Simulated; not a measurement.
# MgI2/MgI2 (1T bilayer): band edges against the vacuum level

Aim: where the band edges of MgI2/MgI2 (1T bilayer) lie below the vacuum, level by level.

Main program and level: unnamed code; density functionals and G0W0, plane waves, PAW, Coulomb interaction cut off across the vacuum.

### Step 1. The structure

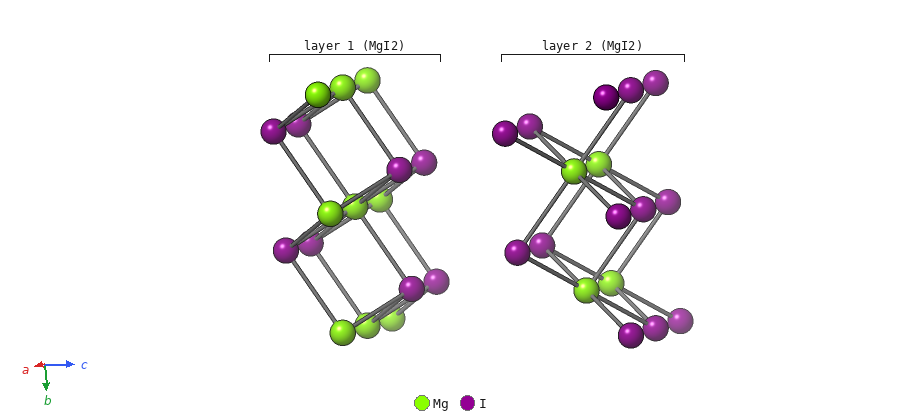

The starting structure, seen from the side, with the c axis across the page (magnesium green, iodine purple). 2×2×1 cells are drawn. Bonds to atoms that aren't drawn are left out. Some periodic images of atoms are drawn too.

The cell holds 6 atoms: 2 Mg and 4 I. Its edges and angles: a = 4.129 Å, b = 4.129 Å, c = 43.600 Å, α = 90.0°, β = 90.0°, γ = 120.0°. It derives from I2Mg1. Regions: layer 1 (MgI2), 3 atoms (1 Mg and 2 I); layer 2 (MgI2), 3 atoms (1 Mg and 2 I). Vacuum lies along c.

The structure was relaxed with PBE-D3(BJ). In the band run's own cell and settings the largest force is 0.10 eV/Å. The runs that relaxed it are not among those shown. Spin-orbit coupling is left out unless a step names it. The default PAW set here is soft_2. Its files were made with PBE. The Coulomb interaction is cut off across the vacuum.

### Step 2. PBE, 6×6×1 mesh

The cheap functional maps the bands first; the places of the edges decide which points the dearer methods must see.

This step: DFT, PBE, plane waves, PAW.

File input.yaml:

```yaml
crystal:
  lattice:
    - [4.1287607801, 0.0, 0.0]
    - [-2.06438039, 3.5756117217, 0.0]
    - [0.0, 0.0, 43.6]
  atoms:
    - { symbol: Mg, position: [0.0, 0.0, 0.4215036239] }
    - { symbol: I, position: [0.3333333333, 0.6666666667, 0.4599560001] }
    - { symbol: I, position: [0.6666666667, 0.3333333333, 0.3829690009] }
    - { symbol: Mg, position: [0.3333333333, 0.6666666667, 0.5785012685] }
    - { symbol: I, position: [0.0, 0.0, 0.6170309991] }
    - { symbol: I, position: [0.6666666667, 0.3333333333, 0.540040629] }
  periodic: [true, true, false]
kpoints:
  mp_grid: { grid: [6, 6, 1] }
  band_path:
    path:
      - [0, 0, 0]
      - [0.5, 0, 0]
      - [0.3333333333333, 0.3333333333333, 0]
      - [0, 0, 0]
    npoints: 10
hamiltonian:
  xc: pbe
scf:
  occupations: { method: fermi_dirac, width: 0.02 }
  n_extra_bands: 6
output:
  eigenvalues: true
  forces: true
  stress: true
  write_density: true
  write_potential: true
  elf: true
  volumetric_format: npy
```

The run is started by

```console
$ dft run input.yaml --threads 4 --pin off --max-ram 17510MiB --backend cpu --events-out ev --progress --plain --runs-dir out
```

Numbers of over 12 decimals in the logs are rounded to 6 here.

Log:

```text
scf.n_extra_bands = 6 over 44 filled bands (N_el = 88.0): the run solves 50 bands
Engine: dft, aarch64-unknown-linux-gnu
Pseudopotentials: kind: paw
Pseudopotential: Mg, paw, valence charge 10, recommended cutoff 420 eV (normal), Mg.paw
Pseudopotential: I, paw, valence charge 17, recommended cutoff 420 eV (normal), I.paw
Functional definition: PBE
  parameter kappa = 0.804
  parameter beta = 0.066725
  exchange = pbe_x(kappa = kappa, mu = beta*pi^2/3)
  correlation = pbe_c(beta = beta)
Crystal: 6 atoms, lattice volume = 643.660 Å³
Basis set: ecut = 420 eV, 12409 PW (Γ), exchange–correlation on 60×60×600 points (8 copies of the dense FFT grid, shifted against one another)
Bands: 50, of which v1, the nominal top of the filled ones, is band 44 counted from 1 (43 counted from 0)
Symmetry: 6 space group operations
Space group: P3m1 (ITA 156), of the structure as read, at distance tolerance 8.6e-5 Å
k-points: 7 of 36 (time reversal used)
Non-local potential: Mg, projectors of the file, l = 0: 3, l = 1: 2, l = 2: 1
Non-local potential: I, projectors of the file, l = 0: 2, l = 1: 2, l = 2: 2, l = 3: 2
PAW form: soft (Blöchl's): semilocal exchange-correlation on the pseudo side does not see the compensation charge
PAW one-centre angular grid: Mg, 110 points (default); XC on 64 Gauss nodes
PAW one-centre angular grid: I, 590 points (default); XC on 64 Gauss nodes
Initial density: superposition of atomic densities (neutral atoms: chi_scale 0, normalization atom), corrected by the library's trained network
Initial wavefunctions: pseudopotential atomic-orbital guess
Functional: x = pbe(κ = 0.804, μ = 0.219515), c = pbe(β = 0.066725)
SCF iter   1: F=—  HF=-33905.568697 eV  |F-HF|=—  |Δ(HF+E_count)|=         —  Δρ=5.10e-4  dr2=5.08e-3  ethr=1.77e-3  ⟨swp⟩=23.9  Hψ=2459  notcnv=0
preconditioner: auto → Resta (q_TF=auto, 1.958 Å⁻¹)  ε∞=1.8  [insulator: Δε(μ)=3.527 eV  Ē_g=9.455 eV  σ=0.020 eV  W_gap=1.00  n_scr=92 (ndim 8)  ℏωp=8.3 eV  f_vac=0.681  D(μ)=0.00/eV (n_scr^D=0)  ε∞_Penn≈1.8  vacuum switching on, ρ_ref=6.5e-3 e/Å³]
SCF iter   2: F=—  HF=-33905.565332 eV  |F-HF|=—  |Δ(HF+E_count)|=   3.37e-3  Δρ=2.86e-4  dr2=9.50e-4  ethr=5.77e-6  ⟨swp⟩=4.3  Hψ=945  notcnv=0  defer=10
SCF iter   3: F=—  HF=-33905.565517 eV  |F-HF|=—  |Δ(HF+E_count)|=   1.85e-4  Δρ=1.30e-4  dr2=2.31e-4  ethr=1.08e-6  ⟨swp⟩=3.0  Hψ=525  notcnv=0  defer=10
SCF iter   4: F=—  HF=-33905.565651 eV  |F-HF|=—  |Δ(HF+E_count)|=   1.34e-4  Δρ=4.70e-5  dr2=2.97e-5  ethr=2.63e-7  ⟨swp⟩=3.1  Hψ=506  notcnv=0  defer=10
SCF iter   5: F=—  HF=-33905.565622 eV  |F-HF|=—  |Δ(HF+E_count)|=   2.86e-5  Δρ=1.67e-5  dr2=1.77e-6  ethr=3.38e-8  ⟨swp⟩=2.6  Hψ=470  notcnv=0  defer=10
SCF iter   6: F=—  HF=-33905.565626 eV  |F-HF|=—  |Δ(HF+E_count)|=   3.74e-6  Δρ=4.95e-6  dr2=3.14e-7  ethr=2.01e-9  ⟨swp⟩=3.0  Hψ=662  notcnv=0  defer=10
SCF iter   7: F=-33905.565627 eV  HF=-33905.565626 eV  |F-HF|=1.91e-7  |Δ(HF+E_count)|=   1.52e-7  Δρ=2.11e-6  dr2=6.64e-8  ethr=1.14e-10  ⟨swp⟩=27.4  Hψ=3428  notcnv=0
SCF 1 converged in 7 iterations: F = -33905.565627 eV  dr2 = 6.64e-8
[...]
NSCF: frozen V_eff on 31 k-points
WARN: The input density's exchange-correlation potential varies sharply where the density is thin. Do not read a vacuum level from v_tot or v_xc, or from such a field of the output density. On a cell that repeats whose density bears no net charge and no dipole along the vacuum's axis use v_es (v_loc + v_h of the components); under efield.dipole_correction with no amplitude use v_es + v_field, which holds any external [...]
SCF converged after 7 iterations
Free energy (F): -33905.565627 eV
Harris-Foulkes:  -33905.565626 eV  (|F-HF|=1.91e-7)
Internal energy: -33905.565627 eV  (E = F + TS)
E sigma→0 (E₀):  -33905.565627 eV
Fermi energy:    -4.556979 eV
--- Per-component energies (eV) ---
  E_band       = -3232.809703
  E_kinetic    = 908.168304
  E_local      = -323194.769039  (includes V_loc(G=0)·N_el)
  E_nonlocal   = -171.205424
  E_hartree    = 160771.090695
  E_xc         = -570.587578
  E_vxc        = -589.711895  (∫ρ·V_xc dr)
  E_paw        = -19852.594283  (= ΣΔE_a)
  E_vpaw       = -1727.506830  (= ΣTr[D̂ρ^β])
  E_aug_tail   = -0.000062  (compensation charges beyond the density's cutoff)
  E_ewald      = 148204.331760
  E_smearing   = -0.000000  (= −TS)
  E_closure    = 0.000000  (closes the sum)
  Σ components = -33905.565627   (vs F -33905.565627, Δ=0.00e0)
--- Forces (eV/Å), atoms counted from 1 ---
  atom   1  Mg     0.00000000     0.00000000    -0.02614364
  atom   2  I     -0.00000000     0.00000000    -0.00669353
  atom   3  I      0.00000000    -0.00000000    -0.10265195
  atom   4  Mg     0.00000000     0.00000000     0.02658077
  atom   5  I      0.00000000     0.00000000     0.10239304
  atom   6  I     -0.00000000     0.00000000     0.00648499
  max |Σ_I F_I| component: 3.03e-5 eV/Å
--- 2D stress c σ (N/m, compression-positive) ---
        1.945622      -0.000000       0.000000
       -0.000000       1.945622       0.000000
        0.000000       0.000000       0.000000
  P = ½ c Tr σ = 1.9456 N/m
--- Band table (eV; the first three rows and the last of 7) ---
  k-point 0: bands = [... 40 lower, -6.3805, -6.3805, -6.3266, -6.3266, -2.3708, -1.8828 (-1.8828°), -1.4303 (-1.4303°), -1.3668 (-1.3668°), ... 2 higher]
  k-point 1: bands = [... 40 lower, -6.8930, -6.6035, -6.4892, -6.4053, -1.6279 (-1.6279°), -1.5064 (-1.5064°), -0.8404 (-0.8404°), -0.7248 (-0.7249°), ... 2 higher]
  k-point 2: bands = [... 40 lower, -7.0810, -6.8005, -6.7602, -6.6448, -2.3233, -2.2038, -0.9825, -0.7619, ... 2 higher]
  k-point 6: bands = [... 40 lower, -7.3516, -7.1720, -7.1646, -6.9946, -1.9716, -1.9145, -0.2631, 0.0122, ... 2 higher]
  ° read free of the cell's end (the report's vacuum.weakly_bound_levels)
```

Elapsed: 22 s, on 4 threads of Arm Neoverse V1, shared host; peak memory 1.4 GiB; 85 s of CPU time.

This step gave:

- filled bands: 44
- gap: 3.545 eV
- valence top at: Γ
- conduction bottom at: M
- least direct gap: 3.956 eV
- cell height: 43.60 Å
- thickness between outer atoms: 10.21 Å
- ionisation potential (top face): 6.324 eV
- electron affinity (top face): 2.779 eV

The gap is indirect, with the least direct gap 0.41 eV higher.

The planar mean of the electrostatic potential energy oscillates, so the rows of the table below give means over windows of 2 Å about each position, cut where the curve ends. Its maxima inside the range that stand out by 2 % of the span (Å: eV): -4.1: -7.08, -2.8: -7.10, 0.0: -0.623, 2.8: -7.10, 4.1: -7.08. Its minima: -4.5: -7.89, -3.5: -11.0, -2.3: -7.93, 2.3: -7.93, 3.5: -11.0, 4.5: -7.90.

Planar mean of the electrostatic potential energy against height above the sheet's middle; means over each step:

| height above the sheet's middle (Å) | planar mean of the electrostatic potential energy (eV) |
| --- | --- |
| -12 | 0.00264 |
| -10 | 0.00259 |
| -8 | -0.0303 |
| -6 | -3.64 |
| -4 | -8.51 |
| -2 | -7.01 |
| 0 | -2.01 |
| 2 | -7.02 |
| 4 | -8.52 |
| 6 | -3.65 |
| 8 | -0.0356 |
| 10 | -0.00269 |
| 12 | -0.00264 |

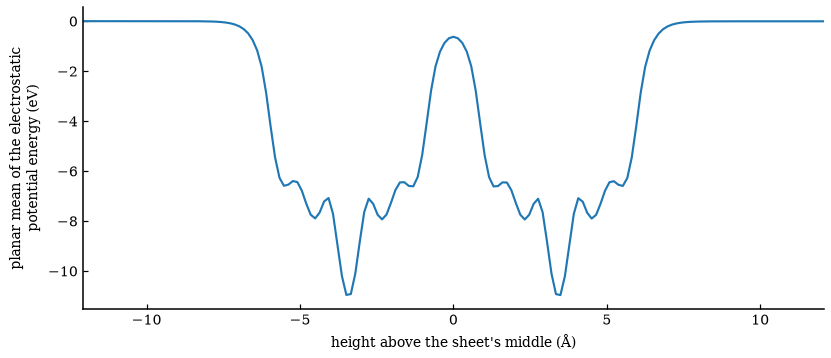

Planar mean of the electrostatic potential energy against height above the sheet's middle.

### Step 3. HSE06, 3×3×1 mesh

HSE06 mixes in a quarter of exact exchange at short range. Exchange couples all pairs of k points, which makes a full band path dear, so levels are read on the mesh and at chosen points.

This step: DFT, HSE06, plane waves, PAW.

Edit input.yaml of step 2 so:

```diff
@@ -14,14 +14,10 @@
 kpoints:
-  mp_grid: { grid: [6, 6, 1] }
+  mp_grid: { grid: [3, 3, 1] }
   band_path:
-    path:
-      - [0, 0, 0]
-      - [0.5, 0, 0]
-      - [0.3333333333333, 0.3333333333333, 0]
-      - [0, 0, 0]
-    npoints: 10
+    path: [[0.0, 0.0, 0.0], [0.5, 0.0, 0.0], [0.3333333333, 0.3333333333, 0.0]]
+    npoints: 1
 hamiltonian:
-  xc: pbe
+  xc: hse06
 scf:
-  occupations: { method: fermi_dirac, width: 0.02 }
+  occupations: { method: fixed }
   n_extra_bands: 6
@@ -29,4 +25,2 @@
   eigenvalues: true
-  forces: true
-  stress: true
   write_density: true
```

Log:

```text
[...]
davidson cushion auto → on  (no smearing: the cushion is to keep the highest requested band from converging to the state above it; pin scf.eigensolver.cushion to override)
Crystal: 6 atoms, lattice volume = 643.660 Å³
Basis set: ecut = 420 eV, 12409 PW (Γ)
Bands: 50, of which v1, the nominal top of the filled ones, is band 44 counted from 1 (43 counted from 0)
[... 1 set-up line left out ...]
[...]
k-points: 3 of 9 (time reversal used)
[...]
SCF iter   1: F=—  HF=-33905.277369 eV  |F-HF|=—  |Δ(HF+E_count)|=         —  Δρ=5.13e-4  dr2=4.80e-3  ethr=1.77e-3  ⟨swp⟩=12.7  Hψ=685  notcnv=0
[...]
SCF iter   3: F=-33905.279631 eV  HF=-33905.280247 eV  |F-HF|=6.16e-4  |Δ(HF+E_count)|=   4.72e-4  Δρ=2.01e-4  dr2=1.11e-3  ethr=5.45e-6  ⟨swp⟩=5.0  Hψ=393  notcnv=0
SCF 1 stopped early in 3 iterations: F = -33905.279631 eV  dr2 = 1.11e-3
[...]
hybrid SCF converged: 2 outer / 11 inner (+3 warm-up), last move |dexx| = 6.82e-7 eV, tail = 1.79e-7 eV
Stability not checked: this state was not tested for a lower state beside it, because the functional holds exact exchange (a hybrid, or Hartree-Fock), whose exchange loop this test does not read (fock_operator; see scf.lower_state_search)
Free energy (F): -33925.135667 eV
Frozen-core exchange: fock
[...]
Internal energy: -33925.135667 eV  (E = F + TS)
E sigma→0 (E₀):  -33925.135667 eV
Fermi energy:    -6.979285 eV
[...]
--- Band table (eV) ---
  k-point 0: bands = [... 40 lower, -7.0383, -7.0383, -6.9793, -6.9793, -1.9793, -1.4892, -1.0817, -1.0089, ... 2 higher]
  k-point 1: bands = [... 40 lower, -7.7766, -7.4726, -7.4412, -7.3172, -1.9898, -1.8704, -0.6623, -0.4405, ... 2 higher]
  k-point 2: bands = [... 40 lower, -8.0654, -7.8748, -7.8632, -7.6835, -1.6321, -1.5648, 0.0895, 0.3808, ... 2 higher]
  the weakly bound empty levels are not read free of the cell's end (exact_exchange)
```

The job ended after 2.1 min (4 threads; peak memory 5 GiB).

Numbers from this step:

```yaml
gap: 4.500 eV
valence_top_at: Γ
conduction_bottom_at: M
least_direct_gap: 4.972 eV
cell_height: 43.60 Å
thickness_between_outer_atoms: 10.21 Å
ionisation_potential_top_face: 6.976 eV
electron_affinity_top_face: 2.476 eV
exact_exchange_fraction: 0.25
```

The gap stands +0.96 eV against PBE.

### Step 4. G0W0@PBE, 427 bands, 3×3×1 mesh

G0W0 replaces the xc potential by the self-energy, built once from these orbitals. Only a window of levels is corrected, while the sums run over the empty bands that the input names.

This step: G0W0 on PBE, plane waves, PAW.

Edit input.yaml of step 3 so:

```diff
@@ -15,15 +15,11 @@
   mp_grid: { grid: [3, 3, 1] }
-  band_path:
-    path: [[0.0, 0.0, 0.0], [0.5, 0.0, 0.0], [0.3333333333, 0.3333333333, 0.0]]
-    npoints: 1
 hamiltonian:
-  xc: hse06
+  xc: pbe
 scf:
   occupations: { method: fixed }
-  n_extra_bands: 6
-output:
-  eigenvalues: true
-  write_density: true
-  write_potential: true
-  elf: true
-  volumetric_format: npy
+gw:
+  n_empty_bands: 383
+  ecut_chi: 41
+  qp_bands: [v2, c2]
+  qp_kpoints: band_edges
+  screening: { model: contour_deformation }
```

Log:

```text
[...]
Crystal: 6 atoms, lattice volume = 643.660 Å³
Basis set: ecut = 420 eV, 12409 PW (Γ)
Bands: 53, of which v1, the nominal top of the filled ones, is band 44 counted from 1 (43 counted from 0)
[... 1 set-up line left out ...]
[...]
k-points: 3 of 9 (time reversal used)
[...]
1    45     -2.3105    -6.4258    -3.2878   -10.5927  0.8075    -1.4209    -1.4316  root
     1    46     -2.1901    -6.3069    -3.3204   -10.5162  0.8068    -1.2900    -1.3012  root
     2    43     -7.1327   -16.9568     2.1541   -13.9760  0.7874    -7.9706    -7.9595  root
     2    44     -6.9625   -17.1378     2.1102   -14.2231  0.7890    -7.7773    -7.7669  root
     2    45     -1.9585    -6.7923    -3.2040   -10.8966  0.8072    -1.0468    -1.0582  root
     2    46     -1.9035    -7.0071    -3.2213   -11.1626  0.8060    -0.9569    -0.9693  root
[key lines of the parts left out:]
SCF converged after 8 iterations
Free energy (F): -33905.282278 eV
Fermi energy:    -6.294133 eV
```

The job ended after 2.1 min (4 threads; peak memory 4.3 GiB; 7.8 min of CPU time).

This step gave:

- bands summed: 427
- plane waves in the screening matrix: 381
- G0W0 gap on the mesh: 5.506 eV
- k of the valence top: 0, 0, 0
- k of the conduction bottom: 0, 0, 0
- starting gap on the mesh: 3.943 eV
- least direct G0W0 gap on the computed points: 5.506 eV

The gap on the mesh goes from 3.94 eV to 5.51 eV, a correction of +1.56 eV. Between the two edge states, bare exchange in place of the xc potential would open the gap by 6.93 eV, and correlation takes back 5.37 eV. The start differs from the 3.54 eV found before because this mesh misses an edge.

### Step 5. G0W0@PBE, 993 bands, 3×3×1 mesh

Bands and screening cutoff are moved together, since each hides the error of the other.

Edit input.yaml of step 4 so:

```diff
@@ -19,5 +19,6 @@
   occupations: { method: fixed }
+  convergence: { dr2_threshold: 1.0e-10 }
 gw:
-  n_empty_bands: 383
-  ecut_chi: 41
+  n_empty_bands: 949
+  ecut_chi: 75.0
   qp_bands: [v2, c2]
```

Log:

```text
[...]
Crystal: 6 atoms, lattice volume = 643.660 Å³
Basis set: ecut = 420 eV, 12409 PW (Γ)
Bands: 53, of which v1, the nominal top of the filled ones, is band 44 counted from 1 (43 counted from 0)
[... 1 set-up line left out ...]
[...]
k-points: 3 of 9 (time reversal used)
[...]
1    45     -2.3106    -6.4259    -3.4771   -10.5927  0.8061    -1.6146    -1.6209  root
     1    46     -2.1901    -6.3068    -3.5081   -10.5162  0.8055    -1.4822    -1.4889  root
     2    43     -7.1329   -16.9568     1.8604   -13.9760  0.7822    -8.2743    -8.2532  root
     2    44     -6.9626   -17.1378     1.8057   -14.2231  0.7836    -8.0920    -8.0715  root
     2    45     -1.9587    -6.7923    -3.4126   -10.8967  0.8053    -1.2605    -1.2669  root
     2    46     -1.9035    -7.0071    -3.4365   -11.1626  0.8041    -1.1775    -1.1845  root
[key lines of the parts left out:]
SCF converged after 11 iterations
Free energy (F): -33905.282278 eV
Fermi energy:    -6.294252 eV
```

Elapsed: 12 min, on 4 threads; peak memory 13 GiB.

Numbers from this step:

| Property | Result |
| --- | --- |
| bands summed | 993 |
| plane waves in the screening matrix | 895 |
| G0W0 gap on the mesh | 5.698 eV |
| k of the valence top | 0, 0, 0 |
| k of the conduction bottom | 0, 0, 0 |
| starting gap on the mesh | 3.943 eV |
| least direct G0W0 gap on the computed points | 5.698 eV |

Against the run with 3×3×1 mesh, 383 empty bands, screening to 41 eV, the gap moves by +0.19 eV.

### Step 6. Edges on one scale

Energies in eV below the vacuum level of the top face. Times are wall times on 4 threads of Arm Neoverse V1, shared host, good to a factor of about two.

```csv
level,mesh,ionisation potential,electron affinity,difference,time
PBE,6×6×1,6.32,2.78,3.54,22 s
HSE06,3×3×1,6.98,2.48,4.50,2.1 min
"G0W0@PBE, 427 bands",3×3×1,7.05,1.54,5.51,2.1 min
"G0W0@PBE, 993 bands",3×3×1,7.39,1.69,5.70,12 min
```

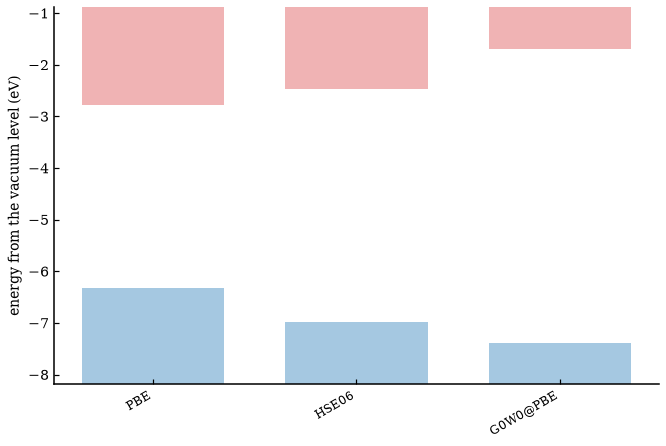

Valence (lower) and conduction (upper) bands against the vacuum level.

### Step 7. Outcome

```json
{
 "PBE": "IP 6.32 eV, EA 2.78 eV",
 "HSE06": "IP 6.98 eV, EA 2.48 eV",
 "G0W0@PBE, 993 bands (short of the band limit)": "IP 7.39 eV, EA 1.69 eV",
 "estimated G0W0 limit": "IP 7.65 eV, EA 1.80 eV",
 "known limits": "not at the basis limit; coarse mesh for a sheet; no spin-orbit coupling"
}
```

What this shows: From 427 to 993 bands the ionisation potential grows by +0.34 eV while the gap changes by +0.19 eV. A line in one over the bands estimates limits of 7.65 eV and 1.80 eV. The 3×3×1 mesh misses a band edge: over a band path and the mesh of a run apart the PBE gap is 3.54 eV, so the G0W0 gap over the zone may lie about 0.40 eV below its value on the mesh. Absolute G0W0 levels, the valence edge above all, usually converge more slowly with bands than the gap, and all values hold for this one mesh. The mesh in the plane is coarse for a sheet; gap and any exciton binding can still move on denser ones. The many-body steps are scalar-relativistic: spin-orbit coupling is not in them.

[Paths, hosts, dates, memory and timing lines, banners, echoed tables and standing remarks are left out of the program output.]

[Logs are printed without paths, hosts, clocks, repeated set-up lines and the standing remarks that a program may print on its own settings, such as how far it seeks lower states.]

[Runs of the session that timed out or met a known fault of the program may be left out.]

[Cells called generated may have been cut or substituted from an entry of the Crystallography Open Database or the Materials Project.]

[Hosts, paths, dates, database ids (printed as entryN), source tags and the programs' standing remarks are cut or masked in the printed files.]
